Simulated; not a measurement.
Molecular dynamics of AlBH$_{5}$O$_{2}$F (part 1 of 3)

The run: molecular dynamics of AlBH$_{5}$O$_{2}$F. Method and program: RKS BLYP/6-31G*.

It belongs to a series of runs on one base structure; here: dynamics from the highest image of the converged band.

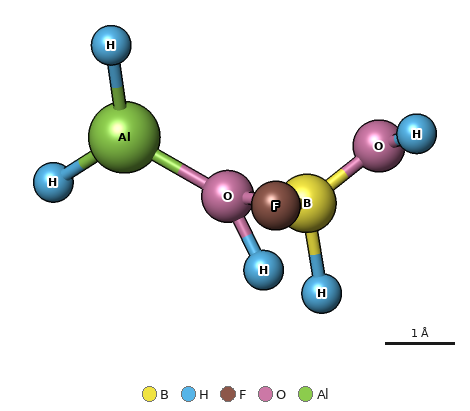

Fig. 1: The starting structure (ball-and-stick view, seen at a tilt). Sticks mark near contacts. Bond lengths as drawn: Al–H 1.59 Å, Al–O 1.76 Å, B–F 1.38 Å, B–H 1.40 Å, B–O 1.39 to 1.57 Å and H–O 0.98 to 1.21 Å.

**Input**
```yaml
crystal:
  periodic: [false, false, false]
  atoms:
    - { symbol: B, position_ang: [-0.143873, 0.076983, 0.293316] }
    - { symbol: H, position_ang: [-0.363602, -1.058537, 1.078162] }
    - { symbol: F, position_ang: [1.067024, -0.090741, -0.338905] }
    - { symbol: O, position_ang: [-1.266208, 0.442355, -0.449744] }
    - { symbol: H, position_ang: [-1.158568, 0.158209, -1.37923] }
    - { symbol: O, position_ang: [-0.027317, 0.931689, 1.601212] }
    - { symbol: Al, position_ang: [0.813201, 2.377521, 2.138681] }
    - { symbol: H, position_ang: [0.991759, 2.505277, 3.710946] }
    - { symbol: H, position_ang: [1.292004, 3.419877, 1.043506] }
    - { symbol: H, position_ang: [-0.211719, -0.243033, 1.797957] }
basis:
  gaussian: { orbitals: "6-31G*" }
hamiltonian:
  xc: blyp
md:
  timestep: 0.5
  n_steps: 200
  ensemble: nve
  temperature: 300.0
  initial_velocities: maxwell_boltzmann
  seed: 6849
```

Launched with:
```bash
dft run input.yaml --threads 2 --pin off --max-ram 3072MiB --backend cpu --events-out ev --progress --plain --runs-dir out
```

**Log**
```
Engine: dft, x86_64-unknown-linux-gnu
Functional definition: BLYP
  parameter beta = 0.0042
  parameter a = 0.04918
  parameter b = 0.132
  parameter c = 0.2533
  parameter d = 0.349
  exchange = b88_x(beta = beta)
  correlation = lyp_c(a = a, b = b, c = c, d = d)
975 factors; their error is unknown
mean field evaluation 1: about -14155.3497 eV, gradient 7.9e1 eV
mean field evaluation 2: about -14087.4890 eV, gradient 1.9e2 eV
mean field evaluation 4: about -14165.4118 eV, gradient 1.7e1 eV
mean field evaluation 8: about -14165.8970 eV, gradient 2.8e-1 eV
mean field evaluation 16: about -14165.8504 eV, gradient 5.4e-4 eV
mean field -14165.85039786 eV, -520.5854001632 hartree, gradient 3.5e-5 eV, S^2 0.000000; 0 other end points of the search recorded, 0 dependent functions left out
the calculation of the forces begins
reference -14165.85075858 eV, -520.5854134193 hartree; 24, 24 occupied and 65, 65 virtual orbitals, 975 factors
md step     0: t =     0.00 fs  T =   300.0 K  F+E_penalty+E_count = -14165.85039786 eV  E_kin = 0.310224 eV  conserved = -14165.54017386 eV  (29 SCF iters)
these checks for a lower state are left out or cut short: starts, cluster_reference, orbital_swaps, neighbouring_geometries, increment
975 factors; their error is unknown
mean field -14165.84726074 eV, -520.5852848761 hartree, gradient 2.4e-5 eV, S^2 0.000000; 0 other end points of the search recorded, 0 dependent functions left out
the calculation of the forces begins
reference -14165.84762183 eV, -520.5852981458 hartree; 24, 24 occupied and 65, 65 virtual orbitals, 975 factors
md step     1: t =     0.50 fs  T =   297.0 K  F+E_penalty+E_count = -14165.84726074 eV  E_kin = 0.307132 eV  conserved = -14165.54012860 eV  (31 SCF iters)
[... from here on the SCF iterations and repeated set-up lines of each step are left out, up to the last step ...]
md step     2: t =     1.00 fs  T =   288.7 K  F+E_penalty+E_count = -14165.83857834 eV  E_kin = 0.298541 eV  conserved = -14165.54003688 eV  (30 SCF iters)
md step     3: t =     1.50 fs  T =   276.4 K  F+E_penalty+E_count = -14165.82575505 eV  E_kin = 0.285845 eV  conserved = -14165.53991010 eV  (31 SCF iters)
md step     4: t =     2.00 fs  T =   262.1 K  F+E_penalty+E_count = -14165.81077158 eV  E_kin = 0.271011 eV  conserved = -14165.53976025 eV  (31 SCF iters)
md step     5: t =     2.50 fs  T =   247.9 K  F+E_penalty+E_count = -14165.79599287 eV  E_kin = 0.256393 eV  conserved = -14165.53959962 eV  (30 SCF iters)
md step     6: t =     3.00 fs  T =   236.5 K  F+E_penalty+E_count = -14165.78397706 eV  E_kin = 0.244538 eV  conserved = -14165.53943920 eV  (31 SCF iters)
md step     7: t =     3.50 fs  T =   230.2 K  F+E_penalty+E_count = -14165.77729719 eV  E_kin = 0.238007 eV  conserved = -14165.53929016 eV  (31 SCF iters)
md step     8: t =     4.00 fs  T =   231.3 K  F+E_penalty+E_count = -14165.77836340 eV  E_kin = 0.239198 eV  conserved = -14165.53916569 eV  (30 SCF iters)
md step     9: t =     4.50 fs  T =   241.9 K  F+E_penalty+E_count = -14165.78921837 eV  E_kin = 0.250133 eV  conserved = -14165.53908505 eV  (30 SCF iters)
md step    10: t =     5.00 fs  T =   263.2 K  F+E_penalty+E_count = -14165.81125347 eV  E_kin = 0.272175 eV  conserved = -14165.53907817 eV  (30 SCF iters)
md step    11: t =     5.50 fs  T =   295.5 K  F+E_penalty+E_count = -14165.84478095 eV  E_kin = 0.305591 eV  conserved = -14165.53919013 eV  (30 SCF iters)
md step    12: t =     6.00 fs  T =   337.4 K  F+E_penalty+E_count = -14165.88841123 eV  E_kin = 0.348932 eV  conserved = -14165.53947893 eV  (30 SCF iters)
md step    13: t =     6.50 fs  T =   385.2 K  F+E_penalty+E_count = -14165.93829880 eV  E_kin = 0.398307 eV  conserved = -14165.53999185 eV  (29 SCF iters)
md step    14: t =     7.00 fs  T =   432.2 K  F+E_penalty+E_count = -14165.98764576 eV  E_kin = 0.446948 eV  conserved = -14165.54069787 eV  (30 SCF iters)
md step    15: t =     7.50 fs  T =   470.1 K  F+E_penalty+E_count = -14166.02745834 eV  E_kin = 0.486080 eV  conserved = -14165.54137831 eV  (29 SCF iters)
md step    16: t =     8.00 fs  T =   491.7 K  F+E_penalty+E_count = -14166.05003106 eV  E_kin = 0.508461 eV  conserved = -14165.54157053 eV  (29 SCF iters)
md step    17: t =     8.50 fs  T =   497.8 K  F+E_penalty+E_count = -14166.05556486 eV  E_kin = 0.514751 eV  conserved = -14165.54081379 eV  (30 SCF iters)
md step    18: t =     9.00 fs  T =   501.5 K  F+E_penalty+E_count = -14166.05788336 eV  E_kin = 0.518565 eV  conserved = -14165.53931867 eV  (30 SCF iters)
md step    19: t =     9.50 fs  T =   523.9 K  F+E_penalty+E_count = -14166.08008080 eV  E_kin = 0.541753 eV  conserved = -14165.53832741 eV  (29 SCF iters)
md step    20: t =    10.00 fs  T =   577.8 K  F+E_penalty+E_count = -14166.13655790 eV  E_kin = 0.597529 eV  conserved = -14165.53902919 eV  (30 SCF iters)
md step    21: t =    10.50 fs  T =   653.7 K  F+E_penalty+E_count = -14166.21699857 eV  E_kin = 0.675979 eV  conserved = -14165.54101920 eV  (29 SCF iters)
md step    22: t =    11.00 fs  T =   724.8 K  F+E_penalty+E_count = -14166.29228869 eV  E_kin = 0.749550 eV  conserved = -14165.54273834 eV  (30 SCF iters)
md step    23: t =    11.50 fs  T =   767.1 K  F+E_penalty+E_count = -14166.33646276 eV  E_kin = 0.793265 eV  conserved = -14165.54319783 eV  (29 SCF iters)
md step    24: t =    12.00 fs  T =   772.7 K  F+E_penalty+E_count = -14166.34158036 eV  E_kin = 0.799044 eV  conserved = -14165.54253678 eV  (29 SCF iters)
md step    25: t =    12.50 fs  T =   749.8 K  F+E_penalty+E_count = -14166.31674417 eV  E_kin = 0.775360 eV  conserved = -14165.54138466 eV  (29 SCF iters)
md step    26: t =    13.00 fs  T =   714.6 K  F+E_penalty+E_count = -14166.27920821 eV  E_kin = 0.738939 eV  conserved = -14165.54026959 eV  (28 SCF iters)
md step    27: t =    13.50 fs  T =   683.5 K  F+E_penalty+E_count = -14166.24626325 eV  E_kin = 0.706799 eV  conserved = -14165.53946406 eV  (30 SCF iters)
md step    28: t =    14.00 fs  T =   668.9 K  F+E_penalty+E_count = -14166.23070101 eV  E_kin = 0.691645 eV  conserved = -14165.53905598 eV  (29 SCF iters)
md step    29: t =    14.50 fs  T =   677.0 K  F+E_penalty+E_count = -14166.23913492 eV  E_kin = 0.700092 eV  conserved = -14165.53904333 eV  (29 SCF iters)
md step    30: t =    15.00 fs  T =   708.3 K  F+E_penalty+E_count = -14166.27183893 eV  E_kin = 0.732445 eV  conserved = -14165.53939410 eV  (29 SCF iters)
md step    31: t =    15.50 fs  T =   757.3 K  F+E_penalty+E_count = -14166.32318361 eV  E_kin = 0.783110 eV  conserved = -14165.54007381 eV  (30 SCF iters)
md step    32: t =    16.00 fs  T =   813.5 K  F+E_penalty+E_count = -14166.38225490 eV  E_kin = 0.841217 eV  conserved = -14165.54103821 eV  (30 SCF iters)
md step    33: t =    16.50 fs  T =   862.2 K  F+E_penalty+E_count = -14166.43378449 eV  E_kin = 0.891604 eV  conserved = -14165.54218037 eV  (29 SCF iters)
md step    34: t =    17.00 fs  T =   886.8 K  F+E_penalty+E_count = -14166.46021868 eV  E_kin = 0.916994 eV  conserved = -14165.54322457 eV  (29 SCF iters)
md step    35: t =    17.50 fs  T =   873.0 K  F+E_penalty+E_count = -14166.44641192 eV  E_kin = 0.902771 eV  conserved = -14165.54364061 eV  (28 SCF iters)
md step    36: t =    18.00 fs  T =   817.2 K  F+E_penalty+E_count = -14166.38784398 eV  E_kin = 0.845039 eV  conserved = -14165.54280458 eV  (28 SCF iters)
md step    37: t =    18.50 fs  T =   733.7 K  F+E_penalty+E_count = -14166.29931152 eV  E_kin = 0.758653 eV  conserved = -14165.54065857 eV  (31 SCF iters)
md step    38: t =    19.00 fs  T =   653.7 K  F+E_penalty+E_count = -14166.21435786 eV  E_kin = 0.675954 eV  conserved = -14165.53840346 eV  (30 SCF iters)
md step    39: t =    19.50 fs  T =   608.3 K  F+E_penalty+E_count = -14166.16687081 eV  E_kin = 0.629065 eV  conserved = -14165.53780591 eV  (28 SCF iters)
md step    40: t =    20.00 fs  T =   606.1 K  F+E_penalty+E_count = -14166.16592537 eV  E_kin = 0.626711 eV  conserved = -14165.53921418 eV  (29 SCF iters)
md step    41: t =    20.50 fs  T =   628.2 K  F+E_penalty+E_count = -14166.19074267 eV  E_kin = 0.649585 eV  conserved = -14165.54115767 eV  (29 SCF iters)
md step    42: t =    21.00 fs  T =   646.9 K  F+E_penalty+E_count = -14166.21116971 eV  E_kin = 0.668990 eV  conserved = -14165.54217942 eV  (28 SCF iters)
md step    43: t =    21.50 fs  T =   645.3 K  F+E_penalty+E_count = -14166.20937392 eV  E_kin = 0.667343 eV  conserved = -14165.54203138 eV  (30 SCF iters)
md step    44: t =    22.00 fs  T =   622.6 K  F+E_penalty+E_count = -14166.18507628 eV  E_kin = 0.643841 eV  conserved = -14165.54123497 eV  (29 SCF iters)
md step    45: t =    22.50 fs  T =   588.4 K  F+E_penalty+E_count = -14166.14881035 eV  E_kin = 0.608474 eV  conserved = -14165.54033677 eV  (30 SCF iters)
md step    46: t =    23.00 fs  T =   555.2 K  F+E_penalty+E_count = -14166.11372713 eV  E_kin = 0.574096 eV  conserved = -14165.53963118 eV  (31 SCF iters)
md step    47: t =    23.50 fs  T =   533.3 K  F+E_penalty+E_count = -14166.09069004 eV  E_kin = 0.551484 eV  conserved = -14165.53920643 eV  (31 SCF iters)
md step    48: t =    24.00 fs  T =   529.4 K  F+E_penalty+E_count = -14166.08647921 eV  E_kin = 0.547422 eV  conserved = -14165.53905685 eV  (31 SCF iters)
md step    49: t =    24.50 fs  T =   545.8 K  F+E_penalty+E_count = -14166.10357984 eV  E_kin = 0.564418 eV  conserved = -14165.53916210 eV  (31 SCF iters)
md step    50: t =    25.00 fs  T =   581.0 K  F+E_penalty+E_count = -14166.14036403 eV  E_kin = 0.600842 eV  conserved = -14165.53952192 eV  (28 SCF iters)
md step    51: t =    25.50 fs  T =   629.5 K  F+E_penalty+E_count = -14166.19111766 eV  E_kin = 0.650966 eV  conserved = -14165.54015134 eV  (29 SCF iters)
md step    52: t =    26.00 fs  T =   681.7 K  F+E_penalty+E_count = -14166.24599032 eV  E_kin = 0.704961 eV  conserved = -14165.54102885 eV  (29 SCF iters)
md step    53: t =    26.50 fs  T =   725.0 K  F+E_penalty+E_count = -14166.29167781 eV  E_kin = 0.749690 eV  conserved = -14165.54198829 eV  (28 SCF iters)
md step    54: t =    27.00 fs  T =   746.4 K  F+E_penalty+E_count = -14166.31441276 eV  E_kin = 0.771814 eV  conserved = -14165.54259925 eV  (28 SCF iters)
md step    55: t =    27.50 fs  T =   739.3 K  F+E_penalty+E_count = -14166.30670898 eV  E_kin = 0.764468 eV  conserved = -14165.54224130 eV  (29 SCF iters)
md step    56: t =    28.00 fs  T =   711.2 K  F+E_penalty+E_count = -14166.27611727 eV  E_kin = 0.735454 eV  conserved = -14165.54066303 eV  (29 SCF iters)
md step    57: t =    28.50 fs  T =   685.4 K  F+E_penalty+E_count = -14166.24754008 eV  E_kin = 0.708772 eV  conserved = -14165.53876835 eV  (28 SCF iters)
md step    58: t =    29.00 fs  T =   687.4 K  F+E_penalty+E_count = -14166.24906562 eV  E_kin = 0.710809 eV  conserved = -14165.53825708 eV  (28 SCF iters)
md step    59: t =    29.50 fs  T =   723.6 K  F+E_penalty+E_count = -14166.28797899 eV  E_kin = 0.748271 eV  conserved = -14165.53970757 eV  (28 SCF iters)
md step    60: t =    30.00 fs  T =   774.8 K  F+E_penalty+E_count = -14166.34295157 eV  E_kin = 0.801178 eV  conserved = -14165.54177380 eV  (30 SCF iters)
md step    61: t =    30.50 fs  T =   812.2 K  F+E_penalty+E_count = -14166.38275596 eV  E_kin = 0.839885 eV  conserved = -14165.54287061 eV  (29 SCF iters)
md step    62: t =    31.00 fs  T =   818.8 K  F+E_penalty+E_count = -14166.38932399 eV  E_kin = 0.846688 eV  conserved = -14165.54263629 eV  (29 SCF iters)
md step    63: t =    31.50 fs  T =   795.6 K  F+E_penalty+E_count = -14166.36437977 eV  E_kin = 0.822755 eV  conserved = -14165.54162483 eV  (30 SCF iters)
md step    64: t =    32.00 fs  T =   756.0 K  F+E_penalty+E_count = -14166.32224202 eV  E_kin = 0.781762 eV  conserved = -14165.54047971 eV  (29 SCF iters)
md step    65: t =    32.50 fs  T =   716.2 K  F+E_penalty+E_count = -14166.28022915 eV  E_kin = 0.740656 eV  conserved = -14165.53957294 eV  (30 SCF iters)
md step    66: t =    33.00 fs  T =   690.0 K  F+E_penalty+E_count = -14166.25256439 eV  E_kin = 0.713528 eV  conserved = -14165.53903610 eV  (30 SCF iters)
md step    67: t =    33.50 fs  T =   685.6 K  F+E_penalty+E_count = -14166.24788314 eV  E_kin = 0.708996 eV  conserved = -14165.53888701 eV  (29 SCF iters)
md step    68: t =    34.00 fs  T =   705.5 K  F+E_penalty+E_count = -14166.26863732 eV  E_kin = 0.729513 eV  conserved = -14165.53912400 eV  (30 SCF iters)
md step    69: t =    34.50 fs  T =   745.8 K  F+E_penalty+E_count = -14166.31102308 eV  E_kin = 0.771265 eV  conserved = -14165.53975795 eV  (29 SCF iters)
md step    70: t =    35.00 fs  T =   797.0 K  F+E_penalty+E_count = -14166.36493472 eV  E_kin = 0.824149 eV  conserved = -14165.54078614 eV  (30 SCF iters)
md step    71: t =    35.50 fs  T =   843.5 K  F+E_penalty+E_count = -14166.41438367 eV  E_kin = 0.872291 eV  conserved = -14165.54209276 eV  (29 SCF iters)
md step    72: t =    36.00 fs  T =   867.1 K  F+E_penalty+E_count = -14166.43989563 eV  E_kin = 0.896610 eV  conserved = -14165.54328553 eV  (29 SCF iters)
md step    73: t =    36.50 fs  T =   852.5 K  F+E_penalty+E_count = -14166.42514530 eV  E_kin = 0.881541 eV  conserved = -14165.54360435 eV  (29 SCF iters)
md step    74: t =    37.00 fs  T =   798.9 K  F+E_penalty+E_count = -14166.36846526 eV  E_kin = 0.826169 eV  conserved = -14165.54229626 eV  (29 SCF iters)
md step    75: t =    37.50 fs  T =   728.2 K  F+E_penalty+E_count = -14166.29272511 eV  E_kin = 0.753035 eV  conserved = -14165.53969055 eV  (29 SCF iters)
md step    76: t =    38.00 fs  T =   677.6 K  F+E_penalty+E_count = -14166.23841923 eV  E_kin = 0.700646 eV  conserved = -14165.53777291 eV  (30 SCF iters)
md step    77: t =    38.50 fs  T =   673.1 K  F+E_penalty+E_count = -14166.23433209 eV  E_kin = 0.695998 eV  conserved = -14165.53833450 eV  (29 SCF iters)
md step    78: t =    39.00 fs  T =   707.8 K  F+E_penalty+E_count = -14166.27255592 eV  E_kin = 0.731948 eV  conserved = -14165.54060784 eV  (29 SCF iters)
md step    79: t =    39.50 fs  T =   751.0 K  F+E_penalty+E_count = -14166.31897931 eV  E_kin = 0.776606 eV  conserved = -14165.54237343 eV  (28 SCF iters)
md step    80: t =    40.00 fs  T =   775.9 K  F+E_penalty+E_count = -14166.34491564 eV  E_kin = 0.802339 eV  conserved = -14165.54257684 eV  (29 SCF iters)
md step    81: t =    40.50 fs  T =   776.0 K  F+E_penalty+E_count = -14166.34415953 eV  E_kin = 0.802487 eV  conserved = -14165.54167261 eV  (29 SCF iters)
md step    82: t =    41.00 fs  T =   761.7 K  F+E_penalty+E_count = -14166.32815274 eV  E_kin = 0.787658 eV  conserved = -14165.54049427 eV  (29 SCF iters)
md step    83: t =    41.50 fs  T =   748.9 K  F+E_penalty+E_count = -14166.31397645 eV  E_kin = 0.774418 eV  conserved = -14165.53955815 eV  (29 SCF iters)
md step    84: t =    42.00 fs  T =   751.4 K  F+E_penalty+E_count = -14166.31600919 eV  E_kin = 0.776979 eV  conserved = -14165.53903022 eV  (29 SCF iters)
md step    85: t =    42.50 fs  T =   777.3 K  F+E_penalty+E_count = -14166.34269745 eV  E_kin = 0.803789 eV  conserved = -14165.53890856 eV  (29 SCF iters)
md step    86: t =    43.00 fs  T =   828.7 K  F+E_penalty+E_count = -14166.39611020 eV  E_kin = 0.856944 eV  conserved = -14165.53916601 eV  (29 SCF iters)
md step    87: t =    43.50 fs  T =   901.6 K  F+E_penalty+E_count = -14166.47217393 eV  E_kin = 0.932370 eV  conserved = -14165.53980415 eV  (29 SCF iters)
md step    88: t =    44.00 fs  T =   986.3 K  F+E_penalty+E_count = -14166.56075271 eV  E_kin = 1.019930 eV  conserved = -14165.54082319 eV  (29 SCF iters)
md step    89: t =    44.50 fs  T =  1067.5 K  F+E_penalty+E_count = -14166.64600974 eV  E_kin = 1.103893 eV  conserved = -14165.54211670 eV  (29 SCF iters)
md step    90: t =    45.00 fs  T =  1127.0 K  F+E_penalty+E_count = -14166.70866049 eV  E_kin = 1.165361 eV  conserved = -14165.54329901 eV  (29 SCF iters)
md step    91: t =    45.50 fs  T =  1149.7 K  F+E_penalty+E_count = -14166.73248307 eV  E_kin = 1.188867 eV  conserved = -14165.54361589 eV  (29 SCF iters)
md step    92: t =    46.00 fs  T =  1134.7 K  F+E_penalty+E_count = -14166.71570162 eV  E_kin = 1.173371 eV  conserved = -14165.54233064 eV  (30 SCF iters)
md step    93: t =    46.50 fs  T =  1103.2 K  F+E_penalty+E_count = -14166.68056007 eV  E_kin = 1.140747 eV  conserved = -14165.53981316 eV  (29 SCF iters)
md step    94: t =    47.00 fs  T =  1090.5 K  F+E_penalty+E_count = -14166.66579222 eV  E_kin = 1.127705 eV  conserved = -14165.53808711 eV  (29 SCF iters)
md step    95: t =    47.50 fs  T =  1119.7 K  F+E_penalty+E_count = -14166.69681461 eV  E_kin = 1.157896 eV  conserved = -14165.53891887 eV  (28 SCF iters)
md step    96: t =    48.00 fs  T =  1179.5 K  F+E_penalty+E_count = -14166.76120262 eV  E_kin = 1.219740 eV  conserved = -14165.54146292 eV  (28 SCF iters)
md step    97: t =    48.50 fs  T =  1234.8 K  F+E_penalty+E_count = -14166.82036652 eV  E_kin = 1.276926 eV  conserved = -14165.54344034 eV  (28 SCF iters)
md step    98: t =    49.00 fs  T =  1255.6 K  F+E_penalty+E_count = -14166.84211244 eV  E_kin = 1.298345 eV  conserved = -14165.54376757 eV  (28 SCF iters)
md step    99: t =    49.50 fs  T =  1233.3 K  F+E_penalty+E_count = -14166.81816529 eV  E_kin = 1.275290 eV  conserved = -14165.54287564 eV  (29 SCF iters)
md step   100: t =    50.00 fs  T =  1177.9 K  F+E_penalty+E_count = -14166.75967233 eV  E_kin = 1.218088 eV  conserved = -14165.54158401 eV  (29 SCF iters)
md step   101: t =    50.50 fs  T =  1107.2 K  F+E_penalty+E_count = -14166.68538896 eV  E_kin = 1.144970 eV  conserved = -14165.54041926 eV  (30 SCF iters)
md step   102: t =    51.00 fs  T =  1038.2 K  F+E_penalty+E_count = -14166.61317999 eV  E_kin = 1.073598 eV  conserved = -14165.53958156 eV  (29 SCF iters)
md step   103: t =    51.50 fs  T =   983.6 K  F+E_penalty+E_count = -14166.55626446 eV  E_kin = 1.017148 eV  conserved = -14165.53911614 eV  (29 SCF iters)
md step   104: t =    52.00 fs  T =   950.6 K  F+E_penalty+E_count = -14166.52203186 eV  E_kin = 0.982989 eV  conserved = -14165.53904265 eV  (30 SCF iters)
md step   105: t =    52.50 fs  T =   940.1 K  F+E_penalty+E_count = -14166.51153020 eV  E_kin = 0.972133 eV  conserved = -14165.53939685 eV  (30 SCF iters)
md step   106: t =    53.00 fs  T =   946.5 K  F+E_penalty+E_count = -14166.51896680 eV  E_kin = 0.978769 eV  conserved = -14165.54019828 eV  (29 SCF iters)
md step   107: t =    53.50 fs  T =   957.7 K  F+E_penalty+E_count = -14166.53170071 eV  E_kin = 0.990344 eV  conserved = -14165.54135661 eV  (29 SCF iters)
```

Run time: the BLYP/6-31G* dynamics run behind this (10 atoms in its input) took 1.8 min on 2 threads of AMD EPYC 9R45 (Zen 5), with a peak memory of 0.14 GiB. The host was shared, so the time is rough. The program was a development build.
